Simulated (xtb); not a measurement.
## Run report: C$_{2}$H$_{3}$F$_{2}$N, energy and gradient calculation

- system: C$_{2}$H$_{3}$F$_{2}$N
- method: GFN1-xTB, ddCOSMO solvent acetone (xtb 6.7.1)

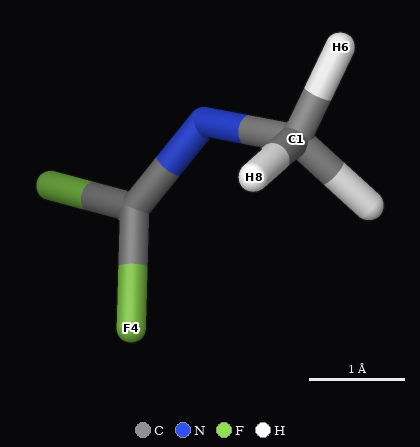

Figure 1. The structure as given in the input (stick view, seen at a tilt; atoms are numbered from 1 in the order of the input). Bond lengths as drawn: C–F 1.31 Å, C–H 1.08 to 1.10 Å and C–N 1.24 to 1.43 Å.

Input file (geom.xyz):
```
8
C2H3F2N
C     -0.861868    -0.220826     0.602132
N      0.231985     0.622529     0.245066
C      1.050146     0.351664    -0.652702
F      1.119377    -0.710164    -1.412591
F      2.028688     1.174358    -0.942072
H     -1.456900     0.276667     1.376561
H     -0.519930    -1.174176     0.974491
H     -1.519613    -0.434750    -0.258820
```

Launch command:
```bash
xtb geom.xyz --grad --gfn 1 --cosmo acetone > run.log
```

What the program printed:
```
* xtb version 6.7.1
   ID    Z sym.   atoms
    1    6 C      1, 3
    2    7 N      2
    3    9 F      4, 5
    4    1 H      6-8

           -------------------------------------------------
          |                Calculation Setup                |
           -------------------------------------------------

          program call               : xtb geom.xyz --grad --gfn 1 --cosmo acetone
          coordinate file            : geom.xyz
          omp threads                :                     1

           -------------------------------------------------
          |                 G F N 1 - x T B                 |
           -------------------------------------------------

      * Hamiltonian:
        H0-scaling (s, p, d)           1.850000    2.250000    2.000000
        zeta-weighting                 0.000000
      * Dispersion:
        s8                             2.400000
        a1                             0.630000
        a2                             5.000000
        s9                             0.000000
      * Repulsion:
        kExp                           1.500000
        rExp                           1.000000
      * Coulomb:
        alpha                          2.000000
        third order                    atomic
        anisotropic                    false
      * Halogen bond correction:
        rad-scale                      1.300000
        damping                        0.440000

      * Solvation model:               COSMO
        Solvent                        acetone
        Parameter file                 internal GFN1-xTB/ALPB+COSMO
        Dielectric constant                2.0700E+01
        Reference state                gsolv [1 M gas/solution]
        Free energy shift                  0.0000E+00 Eh       0.0000E+00 kcal/mol
        Temperature                        2.9815E+02 K
        Density                            7.9000E-01 kg/L
        Solvent mass                       5.8080E+01 g/mol
        vdW Radii scaling                  1.0000E+00
        Surface tension                    1.0000E-05 Eh       1.5569E+01 dyn/cm
        Grid points                               230 per atom

          ...................................................
          :                      SETUP                      :
          :.................................................:
          :  # basis functions                  26          :
          :  # atomic orbitals                  26          :
          :  # shells                           16          :
          :  # electrons                        30          :
          :  # halogen bonds                     0          :
          :  max. iterations                   250          :
          :  Hamiltonian                  GFN1-xTB          :
          :  restarted?                      false          :
          :  GBSA solvation                   true          :
          :  PC potential                    false          :
          :  electronic temp.          300.0000000     K    :
          :  accuracy                    1.0000000          :
          :  -> integral cutoff          0.2500000E+02      :
          :  -> integral neglect         0.1000000E-07      :
          :  -> SCF convergence          0.1000000E-05 Eh   :
          :  -> wf. convergence          0.2000000E-04 e    :
          :  Broyden damping             0.4000000          :
          :  net charge                          0          :
          :  unpaired electrons                  0          :
          ...................................................

 iter      E             dE          RMSdq      gap      omega  full diag
   1    -19.3707206 -0.193707E+02  0.760E+00    6.06       0.0  T
   2    -19.4350453 -0.643246E-01  0.456E+00    4.87       1.0  T
   3    -19.4340800  0.965286E-03  0.219E+00    5.44       1.0  T
   4    -19.4412651 -0.718514E-02  0.160E-01    5.06       1.0  T
   5    -19.4415175 -0.252420E-03  0.372E-02    5.10       1.0  T
   6    -19.4416423 -0.124716E-03  0.102E-02    5.09       3.5  T
   7    -19.4416868 -0.445298E-04  0.457E-03    5.10       7.7  T
   8    -19.4416880 -0.118520E-05  0.820E-05    5.09     431.3  T
   9    -19.4416881 -0.175151E-06  0.104E-04    5.09     338.5  T
  10    -19.4416881  0.168440E-07  0.127E-05    5.09    2788.9  T

   *** convergence criteria satisfied after 10 iterations ***

         #    Occupation            Energy/Eh            Energy/eV
      -------------------------------------------------------------
         1        2.0000           -0.9144782             -24.8842
       ...           ...                  ...                  ...
         9        2.0000           -0.5889222             -16.0254
        10        2.0000           -0.5756260             -15.6636
        11        2.0000           -0.5650099             -15.3747
        12        2.0000           -0.5503831             -14.9767
        13        2.0000           -0.5352903             -14.5660
        14        2.0000           -0.4688420             -12.7578
        15        2.0000           -0.4582558             -12.4698 (HOMO)
        16                         -0.2710274              -7.3750 (LUMO)
        17                         -0.1391863              -3.7875
        18                         -0.0715884              -1.9480
        19                         -0.0705220              -1.9190
        20                         -0.0144530              -0.3933
       ...                                ...                  ...
        26                          0.6579860              17.9047
      -------------------------------------------------------------
                  HL-Gap            0.1872285 Eh            5.0947 eV
             Fermi-level           -0.3646416 Eh           -9.9224 eV

 SCC (total)                   0 d,  0 h,  0 min,  0.052 sec
 SCC setup                      ...        0 min,  0.000 sec (  0.796%)
 Dispersion                     ...        0 min,  0.000 sec (  0.063%)
 classical contributions        ...        0 min,  0.000 sec (  0.040%)
 integral evaluation            ...        0 min,  0.001 sec (  2.028%)
 iterations                     ...        0 min,  0.044 sec ( 84.340%)
 molecular gradient             ...        0 min,  0.005 sec (  9.299%)
 printout                       ...        0 min,  0.002 sec (  3.410%)

         :::::::::::::::::::::::::::::::::::::::::::::::::::::
         ::                     SUMMARY                     ::
         :::::::::::::::::::::::::::::::::::::::::::::::::::::
         :: total energy             -19.310841923806 Eh    ::
         :: total w/o Gsasa/hb       -19.302401731247 Eh    ::
         :: gradient norm              0.052207662801 Eh/a0 ::
         :: HOMO-LUMO gap              5.094746116512 eV    ::
         ::.................................................::
         :: SCC energy               -19.441688133082 Eh    ::
         :: -> electrostatic           0.050766517827 Eh    ::
         :: -> Gsolv                  -0.011416094975 Eh    ::
         ::    -> Gelec               -0.002975902416 Eh    ::
         ::    -> Gsasa               -0.008440192559 Eh    ::
         ::    -> Ghb                  0.000000000000 Eh    ::
         ::    -> Gshift               0.000000000000 Eh    ::
         :: repulsion energy           0.132634592315 Eh    ::
         :: dispersion energy         -0.001788383039 Eh    ::
         :: halogen bond corr.         0.000000000000 Eh    ::
         :: add. restraining           0.000000000000 Eh    ::
         :: total charge               0.000000000000 e     ::
         :::::::::::::::::::::::::::::::::::::::::::::::::::::

           -------------------------------------------------
          |                Property Printout                |
           -------------------------------------------------

    * Orbital Energies and Occupations

         #    Occupation            Energy/Eh            Energy/eV
      -------------------------------------------------------------
         1        2.0000           -0.9144782             -24.8842
       ...           ...                  ...                  ...
         3        2.0000           -0.8024186             -21.8349
         4        2.0000           -0.6872386             -18.7007
         5        2.0000           -0.6569754             -17.8772
         6        2.0000           -0.6454329             -17.5631
         7        2.0000           -0.6419044             -17.4671
         8        2.0000           -0.6080305             -16.5454
         9        2.0000           -0.5889222             -16.0254
        10        2.0000           -0.5756260             -15.6636
        11        2.0000           -0.5650099             -15.3747
        12        2.0000           -0.5503831             -14.9767
        13        2.0000           -0.5352903             -14.5660
        14        2.0000           -0.4688420             -12.7578
        15        2.0000           -0.4582558             -12.4698 (HOMO)
        16                         -0.2710274              -7.3750 (LUMO)
        17                         -0.1391863              -3.7875
        18                         -0.0715884              -1.9480
        19                         -0.0705220              -1.9190
        20                         -0.0144530              -0.3933
        21                          0.0391635               1.0657
        22                          0.2056573               5.5962
        23                          0.2391996               6.5090
        24                          0.2670622               7.2671
        25                          0.4317920              11.7497
        26                          0.6579860              17.9047
      -------------------------------------------------------------
                  HL-Gap            0.1872285 Eh            5.0947 eV
             Fermi-level           -0.3646416 Eh           -9.9224 eV

  Mulliken/CM5 charges         n(s)   n(p)   n(d)
     1C     0.07566 -0.00571   0.972  2.952  0.000
     2N    -0.36813 -0.57046   1.512  3.856  0.000
     3C     0.60526  0.73859   0.935  2.460  0.000
     4F    -0.22806 -0.24607   1.816  5.412  0.000
     5F    -0.22680 -0.24251   1.814  5.413  0.000
     6H     0.04002  0.10098   0.960  0.000  0.000
     7H     0.05271  0.11614   0.947  0.000  0.000
     8H     0.04935  0.10903   0.951  0.000  0.000

Wiberg/Mayer (AO) data.
largest (>0.10) Wiberg bond orders for each atom

 ---------------------------------------------------------------------------
     #   Z sym  total        # sym  WBO       # sym  WBO       # sym  WBO
 ---------------------------------------------------------------------------
     1   6 C    3.948 --     6 H    0.989     7 H    0.974     8 H    0.973
                             2 N    0.970
     2   7 N    3.058 --     3 C    1.850     1 C    0.970     4 F    0.124
     3   6 C    3.819 --     2 N    1.850     5 F    0.961     4 F    0.949
     4   9 F    1.129 --     3 C    0.949     2 N    0.124
     5   9 F    1.121 --     3 C    0.961
     6   1 H    1.016 --     1 C    0.989
     7   1 H    1.002 --     1 C    0.974
     8   1 H    1.001 --     1 C    0.973
 ---------------------------------------------------------------------------

Topologies differ in total number of bonds
Writing topology from bond orders to xtbtopo.mol

 dipole moment from electron density (au)
     X       Y       Z
  -0.6470  -0.6340   0.1171  total (Debye):    2.322

           -------------------------------------------------
          | TOTAL ENERGY              -19.310841923806 Eh   |
          | GRADIENT NORM               0.052207662801 Eh/α |
          | HOMO-LUMO GAP               5.094746116512 eV   |
           -------------------------------------------------

------------------------------------------------------------------------
------------------------------------------------------------------------
 total:
 *  cpu-time:     0 d,  0 h,  0 min,  0.057 sec
 * ratio c/w:     1.000 speedup
 SCF:
 *  cpu-time:     0 d,  0 h,  0 min,  0.052 sec
 * ratio c/w:     1.000 speedup
```

Standard error:
```
normal termination of xtb
```

Key numbers:

- outcome: converged
- electrons treated: 30
- total energy: −19.310842 hartree
- dispersion energy: −0.001788 hartree
- solvation energy: −0.011416 hartree
- basis functions: 26
- largest force: 1.595 eV/Å
- HOMO: −12.47 eV
- LUMO: −7.38 eV
- dipole moment: 2.32 D
- hardware: 1 thread of Intel Xeon (Sapphire Rapids), 16 GiB of memory available, shared host
- peak memory: 0.068 GiB
